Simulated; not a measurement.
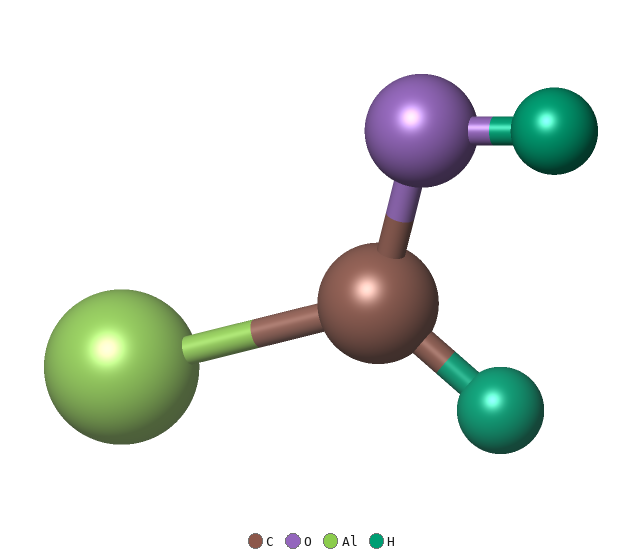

A ball-and-stick model of a molecule.

State: neutral, doublet. The computed structure is the end point of a PBE-D4/def2-SVP optimisation. No frequency run is at hand to confirm it as a minimum.

> Give the formula.

CH2AlO, 5 atoms: 1 carbon, 2 hydrogen, 1 aluminium and 1 oxygen.

> Which point group does it belong to?

Cs.

> How many bonds of each kind are drawn?

1 C–O, 1 C–Al, 1 C–H, 1 O–H. Sticks follow a distance rule.

The calculation behind this (5 atoms in its input) took 27 s of wall time on 2 threads of Arm Neoverse V1. The host was shared, so the time is rough. The program was a development build.
